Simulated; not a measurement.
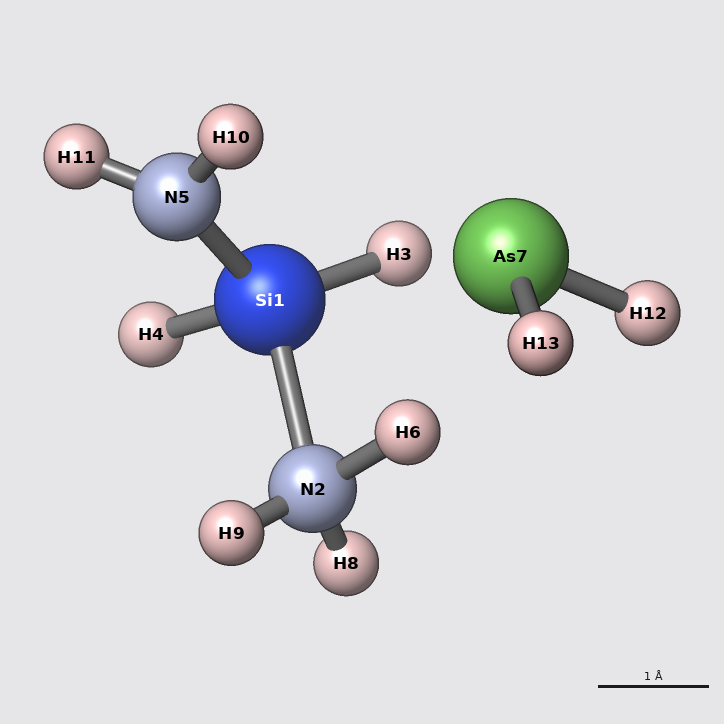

Source: calculation with the program.

Numbered structure. Geometry: start.

Give these bond angles: N2–Si1–H3, N2–Si1–H4, N2–Si1–N5, H3–Si1–N5, H4–Si1–N5, Si1–N2–H6, Si1–N2–H8, Si1–N2–H9, Si1–N5–H10, Si1–N5–H11.

```tsv
angle	degrees
N2–Si1–H3	106.1
N2–Si1–H4	100.5
N2–Si1–N5	112.3
H3–Si1–N5	126.9
H4–Si1–N5	101.9
Si1–N2–H6	86.7
Si1–N2–H8	116.2
Si1–N2–H9	113.8
Si1–N5–H10	121.4
Si1–N5–H11	118.8
```

Time and hardware: the PBE0-D4/def2-SVP run behind this (13 atoms in its input) took 62 s of wall time on 8 threads of Arm Neoverse V2. The host was shared with other jobs. The program was a development build.
